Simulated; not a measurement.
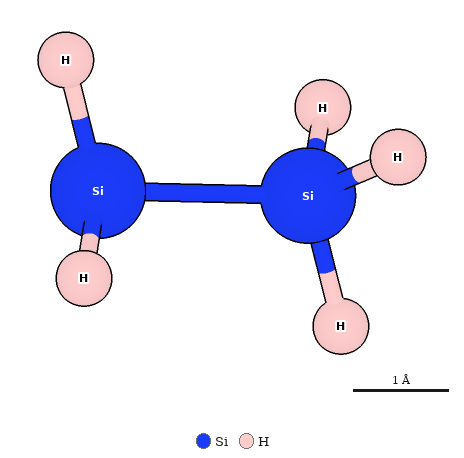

Figure 1. The structure as given in the input (ball-and-stick view, seen at a tilt). Bond lengths as drawn: H–Si 1.49 Å and Si–Si 2.34 Å.

# Geometry relaxation, with input and output: Si2H5

System: Si2H5, multiplicity 2.
Method: r2SCAN/def2-SVP, UKS.

Figures and captions count atoms from 1; the log counts them from 0 in places.

**The input**
```yaml
crystal:
  periodic: [false, false, false]
  atoms:
    - {symbol: Si, position_ang: [-0.462570, -0.807300, -0.296320]}
    - {symbol: Si, position_ang: [1.631930, -0.774400, 0.742750]}
    - {symbol: H, position_ang: [-0.343400, -1.440160, -1.640160]}
    - {symbol: H, position_ang: [-1.410380, -1.620800, 0.516390]}
    - {symbol: H, position_ang: [1.515950, -0.154940, 2.090430]}
    - {symbol: H, position_ang: [2.583820, 0.031780, -0.068050]}
    - {symbol: H, position_ang: [2.179610, -2.149160, 0.894770]}
basis:
  gaussian: {orbitals: def2-SVP}
magnetization: {spin_polarized: true, initial_magnetization: 1}
hamiltonian: {xc: {name: r2SCAN}}
relax: {}
```

Run on 1 thread of Intel Xeon (Granite Rapids), 32 GiB of memory available, shared host.

Command:
```bash
dft run run.yaml --threads 1 --pin off --max-ram 3480MiB --events-out events.jsonl --progress --plain --runs-dir runs
```

**The program's output**
```
The last accepted step is kept in runs//last_step.txt (removed where the run ends without a failure and the disk answers)
Functional definition: r2SCAN
  name "r2SCAN"
  parameter k0 = 0.174
  parameter k1 = 0.065
  parameter a1 = 4.9479
  exchange = r2scan_x(k0 = k0, k1 = k1, a1 = a1)
  correlation = r2scan_c
682 factors; their error is unknown
mean field evaluation 1: about -15827.9271 eV, gradient 8.1e0 eV
mean field evaluation 2: about -15828.3943 eV, gradient 4.4e0 eV
mean field evaluation 4: about -15828.5721 eV, gradient 2.0e-1 eV
mean field evaluation 8: about -15828.5053 eV, gradient 9.7e-2 eV
mean field evaluation 16: about -15828.5054 eV, gradient 2.7e-5 eV
mean field -15828.50536787 eV, -581.6868433231 hartree, gradient 2.8e-5 eV, S^2 0.755140; 0 other end points of the search recorded, 0 dependent functions left out
the calculation of the forces begins
reference -15828.50537850 eV, -581.6868437137 hartree; 17, 16 occupied and 44, 45 virtual orbitals, 682 factors
relax step   1: F+E_penalty+E_count = -15828.50536787 eV  Δ(F+E_penalty+E_count) = +0.000e0 eV  max|allowed force component| = 2.771e-1 eV/Å  Δτ_max = 0.0000 Å  (29 SCF iters, accepted)
these checks for a lower state are left out or cut short: starts, cluster_reference, orbital_swaps, neighbouring_geometries, increment
682 factors; their error is unknown
mean field -15828.52358033 eV, -581.6875126183 hartree, gradient 1.6e-5 eV, S^2 0.755986; 0 other end points of the search recorded, 0 dependent functions left out
the calculation of the forces begins
reference -15828.52359108 eV, -581.6875130135 hartree; 17, 16 occupied and 44, 45 virtual orbitals, 682 factors
relax step   2: F+E_penalty+E_count = -15828.52358033 eV  Δ(F+E_penalty+E_count) = -1.821e-2 eV  max|allowed force component| = 1.405e-1 eV/Å  Δτ_max = 0.0807 Å  (31 SCF iters, accepted)
these checks for a lower state are left out or cut short: starts, cluster_reference, orbital_swaps, neighbouring_geometries, increment
682 factors; their error is unknown
mean field -15828.53284120 eV, -581.6878529492 hartree, gradient 1.2e-5 eV, S^2 0.755816; 0 other end points of the search recorded, 0 dependent functions left out
the calculation of the forces begins
reference -15828.53285192 eV, -581.6878533432 hartree; 17, 16 occupied and 44, 45 virtual orbitals, 682 factors
relax step   3: F+E_penalty+E_count = -15828.53284120 eV  Δ(F+E_penalty+E_count) = -9.261e-3 eV  max|allowed force component| = 6.293e-2 eV/Å  Δτ_max = 0.0376 Å  (31 SCF iters, accepted)
these checks for a lower state are left out or cut short: starts, cluster_reference, orbital_swaps, neighbouring_geometries, increment
682 factors; their error is unknown
mean field evaluation 32: about -15828.5951 eV, gradient 8.7e-1 eV
mean field -15828.53568280 eV, -581.6879573760 hartree, gradient 1.3e-5 eV, S^2 0.756002; 0 other end points of the search recorded, 0 dependent functions left out
the calculation of the forces begins
reference -15828.53569356 eV, -581.6879577717 hartree; 17, 16 occupied and 44, 45 virtual orbitals, 682 factors
relax step   4: F+E_penalty+E_count = -15828.53568280 eV  Δ(F+E_penalty+E_count) = -2.842e-3 eV  max|allowed force component| = 6.426e-2 eV/Å  Δτ_max = 0.0487 Å  (31 SCF iters, accepted)
these checks for a lower state are left out or cut short: starts, cluster_reference, orbital_swaps, neighbouring_geometries, increment
682 factors; their error is unknown
mean field -15828.53596010 eV, -581.6879675665 hartree, gradient 1.2e-5 eV, S^2 0.756000; 0 other end points of the search recorded, 0 dependent functions left out
the calculation of the forces begins
reference -15828.53597087 eV, -581.6879679623 hartree; 17, 16 occupied and 44, 45 virtual orbitals, 682 factors
relax step   5: F+E_penalty+E_count = -15828.53596010 eV  Δ(F+E_penalty+E_count) = -2.773e-4 eV  max|allowed force component| = 8.686e-3 eV/Å  Δτ_max = 0.0104 Å  (25 SCF iters, accepted)
```

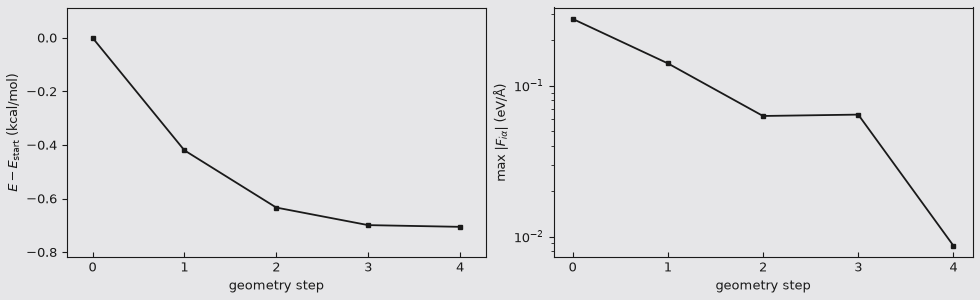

Figure 2. Progress of the relaxation, step by step (the first geometry is step 0 here and step 1 in the log).

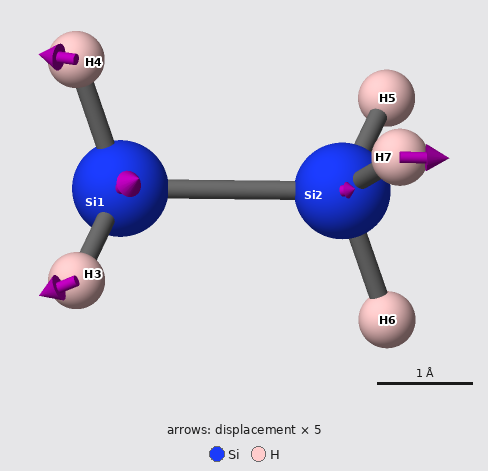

Figure 3. The starting structure with the displacements as pink arrows, magnified 5 times (ball-and-stick view, seen at a tilt). The two geometries are laid on each other by the best rigid fit. The energy falls by 0.71 kcal/mol in 4 geometry steps. The largest force component goes from 0.28 to 0.0087 eV/Å. H7 moves most after the best rigid fit: 0.10 Å. By element the largest moves are H 0.10 Å, Si 0.09 Å. Among the contacts that change: Si2–H7 1.488 → 1.498 Å, Si1–Si2 2.338 → 2.331 Å, Si1–H3 1.490 → 1.495 Å. Among the angles that change: Si2–Si1–H3 109.6° → 114.8°, H3–Si1–H4 108.1° → 110.5°. (Atoms are counted from 1 in the order of the input.)

```
682 factors; their error is unknown
mean field -15828.53596010 eV, -581.6879675665 hartree, gradient 1.2e-5 eV, S^2 0.756000; 1 other end points of the search recorded, 0 dependent functions left out
the calculation of the forces begins
reference -15828.53597087 eV, -581.6879679623 hartree; 17, 16 occupied and 44, 45 virtual orbitals, 682 factors
Total energy: -15828.53597087 eV, -581.6879679623 hartree
Atom 0 at    -0.427407    -0.889351    -0.285577 Å, force     0.008686     0.004628     0.004797 eV/Å
Atom 1 at     1.656473    -0.790610     0.753550 Å, force     0.003035    -0.002335     0.001245 eV/Å
Atom 2 at    -0.404874    -1.396580    -1.691592 Å, force    -0.000902    -0.001599    -0.005480 eV/Å
Atom 3 at    -1.490943    -1.582027     0.504207 Å, force    -0.004713    -0.002376     0.002288 eV/Å
Atom 4 at     1.506611    -0.150560     2.095346 Å, force    -0.004058     0.002713     0.001841 eV/Å
Atom 5 at     2.581797     0.036612    -0.078334 Å, force    -0.001171     0.003070    -0.003924 eV/Å
Atom 6 at     2.273302    -2.142464     0.942211 Å, force    -0.000876    -0.004101    -0.000768 eV/Å
Dipole moment:     0.007370    -0.006856     0.003043 e Å
```

**Trajectory as extended XYZ (Å, eV, eV/Å), 5 frames, from step=1 to step=5**
```
7
Properties=species:S:1:pos:R:3:forces:R:3 step=1 energy=-15828.50537
Si   -0.4626   -0.8073   -0.2963    0.2771  -0.2107   0.1198
Si    1.6319   -0.7744    0.7428   -0.1298   0.2348  -0.0443
H    -0.3434   -1.4402   -1.6402   -0.0825   0.0430  -0.2030
H    -1.4104   -1.6208    0.5164   -0.2134   0.0206   0.0617
H     1.5159   -0.1549    2.0904    0.0031   0.0359   0.1248
H     2.5838    0.0318   -0.0680    0.0985   0.0522  -0.0670
H     2.1796   -2.1492    0.8948    0.0471  -0.1758   0.0081
7
Properties=species:S:1:pos:R:3:forces:R:3 step=2 energy=-15828.52358
Si   -0.4359   -0.8831   -0.2894   -0.0625   0.0052  -0.0308
Si    1.6556   -0.7498    0.7565   -0.0966  -0.1405  -0.0595
H    -0.4008   -1.4316   -1.6875    0.0470   0.0574   0.0998
H    -1.4833   -1.6151    0.5004    0.1037   0.0668  -0.0147
H     1.5488   -0.1415    2.1158   -0.0594   0.0152  -0.0048
H     2.6232    0.0462   -0.0554   -0.0414   0.0184  -0.0422
H     2.1874   -2.1401    0.8994    0.1092  -0.0225   0.0522
7
Properties=species:S:1:pos:R:3:forces:R:3 step=3 energy=-15828.53284
Si   -0.4376   -0.8714   -0.2893    0.0209  -0.0465   0.0064
Si    1.6515   -0.7690    0.7529   -0.0438  -0.0629  -0.0271
H    -0.3876   -1.4182   -1.6841   -0.0108   0.0343   0.0420
H    -1.4734   -1.6023    0.5107    0.0244   0.0401  -0.0290
H     1.5220   -0.1485    2.1056   -0.0127   0.0126  -0.0055
H     2.5992    0.0396   -0.0715   -0.0130   0.0124  -0.0051
H     2.2209   -2.1451    0.9156    0.0351   0.0102   0.0183
7
Properties=species:S:1:pos:R:3:forces:R:3 step=4 energy=-15828.53568
Si   -0.4263   -0.8894   -0.2851    0.0250   0.0181   0.0139
Si    1.6590   -0.7875    0.7550   -0.0643  -0.0325  -0.0346
H    -0.3999   -1.3976   -1.6909   -0.0075  -0.0056  -0.0016
H    -1.4874   -1.5828    0.5076   -0.0054  -0.0055  -0.0057
H     1.5041   -0.1503    2.0963    0.0111   0.0110   0.0182
H     2.5810    0.0374   -0.0807    0.0204   0.0125  -0.0007
H     2.2644   -2.1449    0.9374    0.0207   0.0020   0.0105
7
Properties=species:S:1:pos:R:3:forces:R:3 step=5 energy=-15828.53596
Si   -0.4274   -0.8894   -0.2856    0.0087   0.0046   0.0048
Si    1.6565   -0.7906    0.7536    0.0030  -0.0023   0.0012
H    -0.4049   -1.3966   -1.6916   -0.0009  -0.0016  -0.0055
H    -1.4909   -1.5820    0.5042   -0.0047  -0.0024   0.0023
H     1.5066   -0.1506    2.0953   -0.0041   0.0027   0.0018
H     2.5818    0.0366   -0.0783   -0.0012   0.0031  -0.0039
H     2.2733   -2.1425    0.9422   -0.0009  -0.0041  -0.0008
```

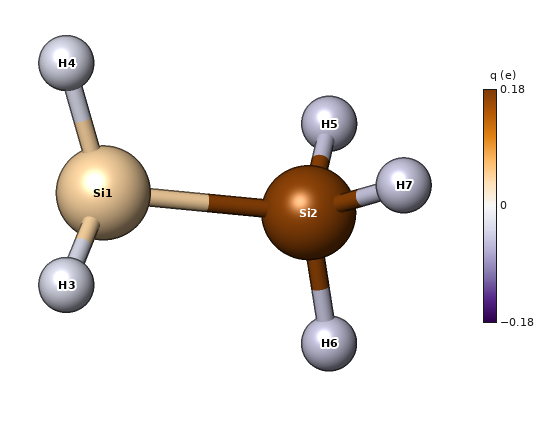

Figure 4. Mulliken charges, as the colour of each atom (ball-and-stick view, seen at a tilt; atoms are numbered from 1 in the order of the input). By element: Si +0.04 to +0.17 and H −0.05 to −0.03 e.

**Summary**

```json
{"quantity": "outcome", "value": "converged"}
{"quantity": "total energy", "value": "−581.687968 hartree"}
{"quantity": "basis functions", "value": "61"}
{"quantity": "largest force", "value": "0.011 eV/Å"}
{"quantity": "⟨S²⟩", "value": "0.756"}
{"quantity": "SCF solution under orbital rotations", "value": "stable"}
{"quantity": "dipole moment", "value": "0.05 D"}
{"quantity": "wall time", "value": "16 s"}
{"quantity": "peak memory", "value": "0.17 GiB"}
```
